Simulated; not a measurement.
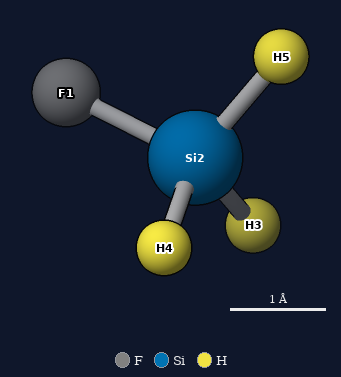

The input geometry (ball-and-stick view, seen at a tilt; atoms are numbered from 1 in the order of the input). Bond lengths as drawn: F–Si 1.60 Å and H–Si 1.48 Å.

Geometry relaxation of SiH₃F

SiH₃F, SMILES F[SiH3], computed with PBE0/def2-SVP, RKS.

The geometry comes from this level: PBE0-D4/def2-TZVP. Figures and captions count atoms from 1; the log counts them from 0 in places.

**Log**
```
The last accepted step is kept in runs//last_step.txt (removed where the run ends without a failure and the disk answers)
Functional definition: PBE0
  name "PBE0"
  parameter a = 0.25
  parameter kappa = 0.804
  parameter beta = 0.06672455060314922
  exchange = (1 - a)*pbe_x(kappa = kappa, mu = beta*pi^2/3) + a*exact_x
  correlation = pbe_c(beta = beta)
474 factors; integrals over basis functions are off by at most 3.5e-4 eV
mean field evaluation 1: about -10632.6607 eV, gradient 2.6e1 eV
mean field evaluation 2: about -10631.5045 eV, gradient 3.9e1 eV
mean field evaluation 4: about -10633.7107 eV, gradient 1.6e-1 eV
mean field evaluation 8: about -10633.7107 eV, gradient 8.1e-4 eV
mean field -10633.71072477 eV, -390.7816613474 hartree, gradient 1.2e-5 eV, S^2 0.000000; 0 other end points of the search recorded, 0 dependent functions left out
the calculation of the forces begins
reference -10633.71074490 eV, -390.7816620872 hartree; 13, 13 occupied and 34, 34 virtual orbitals, 474 factors
relax step   1: F+E_penalty+E_count = -10633.71072477 eV  Δ(F+E_penalty+E_count) = +0.000e0 eV  max|allowed force component| = 7.626e-1 eV/Å  Δτ_max = 0.0000 Å  (19 SCF iters, accepted)
these checks for a lower state are left out or cut short: starts, cluster_reference, orbital_swaps, neighbouring_geometries, increment
474 factors; integrals over basis functions are off by at most 3.5e-4 eV
mean field evaluation 16: about -10633.7204 eV, gradient 1.8e-5 eV
mean field -10633.72042123 eV, -390.7820176855 hartree, gradient 1.9e-5 eV, S^2 0.000000; 0 other end points of the search recorded, 0 dependent functions left out
the calculation of the forces begins
reference -10633.72044136 eV, -390.7820184253 hartree; 13, 13 occupied and 34, 34 virtual orbitals, 474 factors
relax step   2: F+E_penalty+E_count = -10633.72042123 eV  Δ(F+E_penalty+E_count) = -9.696e-3 eV  max|allowed force component| = 4.030e-1 eV/Å  Δτ_max = 0.0154 Å  (20 SCF iters, accepted)
these checks for a lower state are left out or cut short: starts, cluster_reference, orbital_swaps, neighbouring_geometries, increment
474 factors; integrals over basis functions are off by at most 3.5e-4 eV
mean field -10633.72382840 eV, -390.7821428968 hartree, gradient 1.7e-5 eV, S^2 0.000000; 0 other end points of the search recorded, 0 dependent functions left out
the calculation of the forces begins
reference -10633.72384849 eV, -390.7821436349 hartree; 13, 13 occupied and 34, 34 virtual orbitals, 474 factors
relax step   3: F+E_penalty+E_count = -10633.72382840 eV  Δ(F+E_penalty+E_count) = -3.407e-3 eV  max|allowed force component| = 6.062e-2 eV/Å  Δτ_max = 0.0090 Å  (21 SCF iters, accepted)
these checks for a lower state are left out or cut short: starts, cluster_reference, orbital_swaps, neighbouring_geometries, increment
474 factors; integrals over basis functions are off by at most 3.5e-4 eV
mean field -10633.72389038 eV, -390.7821451745 hartree, gradient 4.2e-5 eV, S^2 0.000000; 0 other end points of the search recorded, 0 dependent functions left out
the calculation of the forces begins
reference -10633.72391045 eV, -390.7821459123 hartree; 13, 13 occupied and 34, 34 virtual orbitals, 474 factors
relax step   4: F+E_penalty+E_count = -10633.72389038 eV  Δ(F+E_penalty+E_count) = -6.198e-5 eV  max|allowed force component| = 6.348e-4 eV/Å  Δτ_max = 0.0016 Å  (15 SCF iters, accepted)
474 factors; integrals over basis functions are off by at most 3.5e-4 eV
mean field evaluation 32: about -10633.7240 eV, gradient 1.7e-1 eV
```

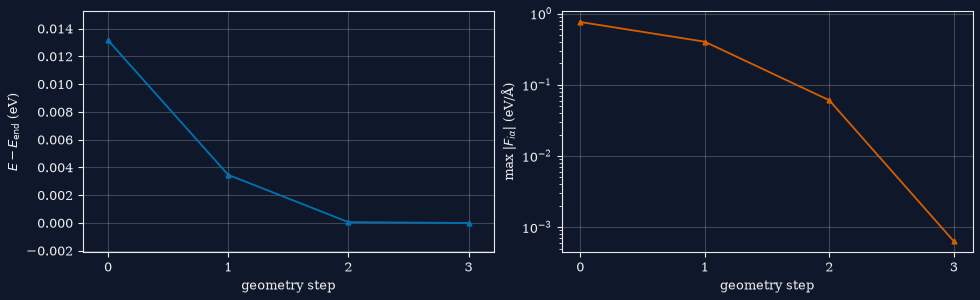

Progress of the relaxation, step by step (the first geometry is step 0 here and step 1 in the log).

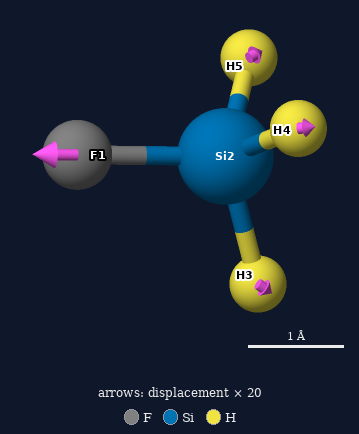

The starting structure with the displacements as pink arrows, magnified 20 times (ball-and-stick view, seen at a tilt). The two geometries are laid on each other by the best rigid fit. The energy falls by 0.013 eV in 3 geometry steps. The largest force component goes from 0.76 to 0.00064 eV/Å. The atom that moves furthest after the best rigid fit is F1 (0.024 Å). By element the largest moves are F 0.024 Å, H 0.010 Å. Si stays in place. Among the contacts that change: F1–Si2 1.600 → 1.625 Å, Si2–H3 1.482 → 1.489 Å. (Atoms are counted from 1 in the order of the input.)

```
mean field -10633.72389038 eV, -390.7821451745 hartree, gradient 4.2e-5 eV, S^2 0.000000; 1 other end points of the search recorded, 0 dependent functions left out
the calculation of the forces begins
reference -10633.72391045 eV, -390.7821459123 hartree; 13, 13 occupied and 34, 34 virtual orbitals, 474 factors
Total energy: -10633.72391045 eV, -390.7821459123 hartree
Atom 0 at    -1.294730     0.165585     0.871566 Å, force    -0.000044     0.000008     0.000031 eV/Å
Atom 1 at     0.043518    -0.019351    -0.030883 Å, force    -0.000635     0.000076     0.000426 eV/Å
Atom 2 at    -0.364064    -0.193933    -1.452352 Å, force     0.000101    -0.000038    -0.000337 eV/Å
Atom 3 at     0.776490    -1.223025     0.449847 Å, force     0.000284    -0.000214    -0.000027 eV/Å
Atom 4 at     0.888786     1.197124     0.120422 Å, force     0.000294     0.000168    -0.000093 eV/Å
Dipole moment:     0.243224    -0.033610    -0.164018 e Å
```

**Trajectory as extended XYZ (Å, eV, eV/Å), 4 frames, from step=1 to step=4**
```
5
Properties=species:S:1:pos:R:3:forces:R:3 step=1 energy=-10633.71073
F    -1.2746    0.1628    0.8580   -0.7626   0.1055   0.5143
Si    0.0433   -0.0193   -0.0307    0.5558  -0.0775  -0.3771
H    -0.3678   -0.1926   -1.4437   -0.0049  -0.0204  -0.1523
H     0.7686   -1.2179    0.4516    0.1006  -0.1163   0.0229
H     0.8805    1.1934    0.1234    0.1110   0.1087  -0.0078
5
Properties=species:S:1:pos:R:3:forces:R:3 step=2 energy=-10633.72042
F    -1.2873    0.1646    0.8666   -0.4030   0.0557   0.2717
Si    0.0394   -0.0188   -0.0281    0.3896  -0.0539  -0.2633
H    -0.3637   -0.1936   -1.4495   -0.0127  -0.0032  -0.0275
H     0.7748   -1.2208    0.4492    0.0118  -0.0254   0.0131
H     0.8868    1.1950    0.1204    0.0143   0.0269   0.0060
5
Properties=species:S:1:pos:R:3:forces:R:3 step=3 energy=-10633.72383
F    -1.2947    0.1656    0.8716   -0.0411   0.0057   0.0277
Si    0.0422   -0.0192   -0.0300    0.0606  -0.0084  -0.0408
H    -0.3635   -0.1940   -1.4525   -0.0033   0.0014   0.0090
H     0.7769   -1.2229    0.4495   -0.0078   0.0055   0.0014
H     0.8891    1.1969    0.1201   -0.0083  -0.0042   0.0027
5
Properties=species:S:1:pos:R:3:forces:R:3 step=4 energy=-10633.72389
F    -1.2947    0.1656    0.8716    0.0000   0.0000   0.0000
Si    0.0435   -0.0194   -0.0309   -0.0006   0.0001   0.0004
H    -0.3641   -0.1939   -1.4524    0.0001   0.0000  -0.0003
H     0.7765   -1.2230    0.4498    0.0003  -0.0002   0.0000
H     0.8888    1.1971    0.1204    0.0003   0.0002  -0.0001
```

The run was set up as follows.

**Input**
```yaml
crystal:
  periodic: [false, false, false]
  atoms:
    - {symbol: F, position_ang: [-1.274600, 0.162800, 0.858000]}
    - {symbol: Si, position_ang: [0.043300, -0.019300, -0.030700]}
    - {symbol: H, position_ang: [-0.367800, -0.192600, -1.443700]}
    - {symbol: H, position_ang: [0.768600, -1.217900, 0.451600]}
    - {symbol: H, position_ang: [0.880500, 1.193400, 0.123400]}
basis:
  gaussian:
    orbitals: def2-SVP
hamiltonian:
  xc: {name: PBE0}
relax: {}
```

Launch command:
```bash
dft run in.yaml --threads 1 --pin off --max-ram 3480MiB --events-out events.jsonl --progress --plain --runs-dir runs
```

**Key numbers**

```json
{"quantity": "outcome", "value": "converged"}
{"quantity": "total energy", "value": "−390.782146 hartree"}
{"quantity": "basis functions", "value": "47"}
{"quantity": "largest force", "value": "0.001 eV/Å"}
{"quantity": "SCF solution under orbital rotations", "value": "stable"}
{"quantity": "dipole moment", "value": "1.42 D"}
{"quantity": "hardware", "value": "1 thread of Arm Neoverse V2, 24 GiB of memory available, shared host"}
{"quantity": "wall time", "value": "3.3 s"}
{"quantity": "peak memory", "value": "0.099 GiB"}
```
